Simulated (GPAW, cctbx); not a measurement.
# Where the spherical-atom model fails for CsCaF₃

CsCaF₃ in the cubic space group Pm3̄m, a = 4.558 Å. X-ray intensities were simulated from a density by PBE in GPAW (a 550 eV cutoff and 4 × 4 × 4 k-points), with known thermal motion and noise (60,000 counts for the strongest reflection, and 1.5 % on top), and then refined in cctbx with spherical atoms, as is usual. The goodness of fit tells how far the misfit exceeds the noise, for three ranges of the data; d is the spacing of the reflecting planes.

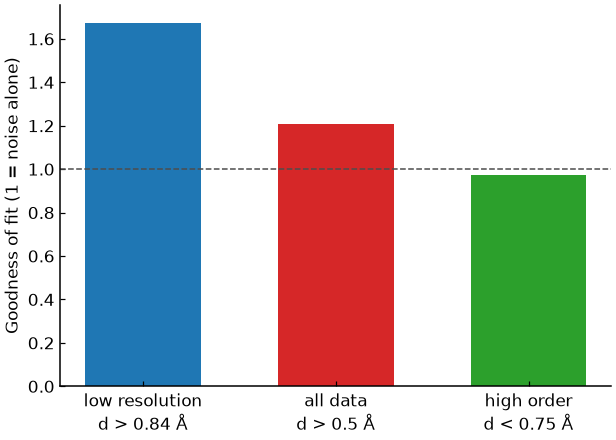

With the low-resolution data alone the goodness of fit is 1.7, with the high-order data 1.0. Electrons moved by bonding scatter mostly to low angles, and spherical atoms can't follow them there. In all three fits the displacement parameters stay within 5 % or three standard uncertainties of the true ones.

Measured cost of the runs behind these results (CsCaF3), on shared hosts:

| program | run | level | atoms | k-mesh | cutoff | hardware | runs | wall time |
| --- | --- | --- | --- | --- | --- | --- | --- | --- |
| GPAW | SCF and density | PBE | 5 | 4×4×4 | 550 eV | 4 MPI ranks of AMD EPYC 9B45 (Zen 5) | 1 | 4.5 s |
| cctbx | simulated reflections | – | – | – | – | 1 thread of AMD EPYC 9B45 (Zen 5) | 1 | 0.19 s |
| cctbx | refinement | – | – | – | – | 1 thread of AMD EPYC 9B45 (Zen 5) | 3 | 0.2 to 0.41 s each |

Each time is that of one step. Some steps read the files of earlier runs, which need not all be listed here.
